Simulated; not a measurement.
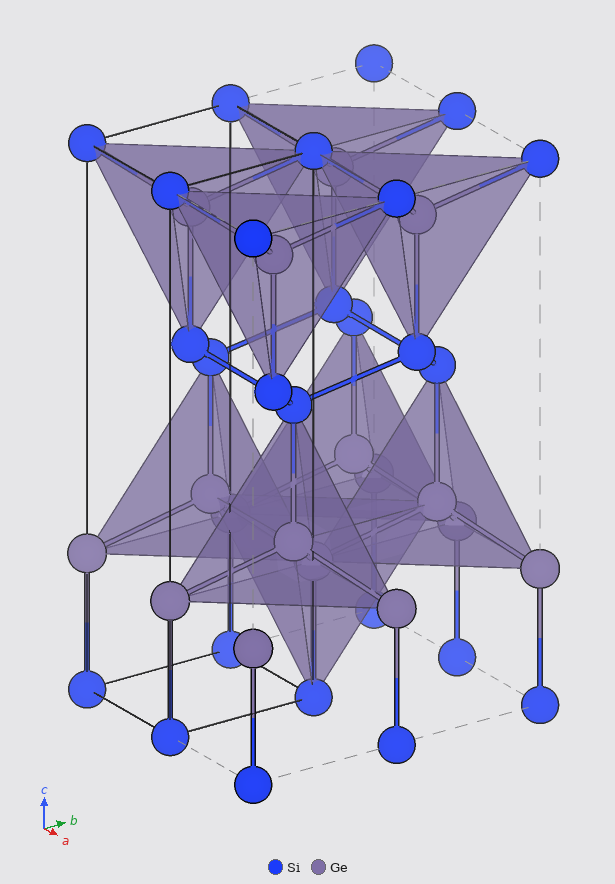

The crystal in a polyhedral representation, seen slightly off an axis. A 2×2×1 array of cells is drawn; the conventional unit cell has the solid edges.

SiGe, space group P3m1 (No. 156), a = 3.93 Å, b = 3.93 Å, c = 9.60 Å, α = 90.00°, β = 90.00°, γ = 120.00°.

Computational set-up: difference of finished runs, DFT, HSE06, plane waves, PAW, a 420 eV plane-wave basis.

### Predict the gap.

A semiconductor at this level, with a gap of 0.97 eV.

The structure was taken from a structure type filled with these elements by a generator (whether the compound takes this form wasn't checked). Earlier steps of the study may have refined or changed the cell and positions. The program was used for an electronic-structure calculation on it.
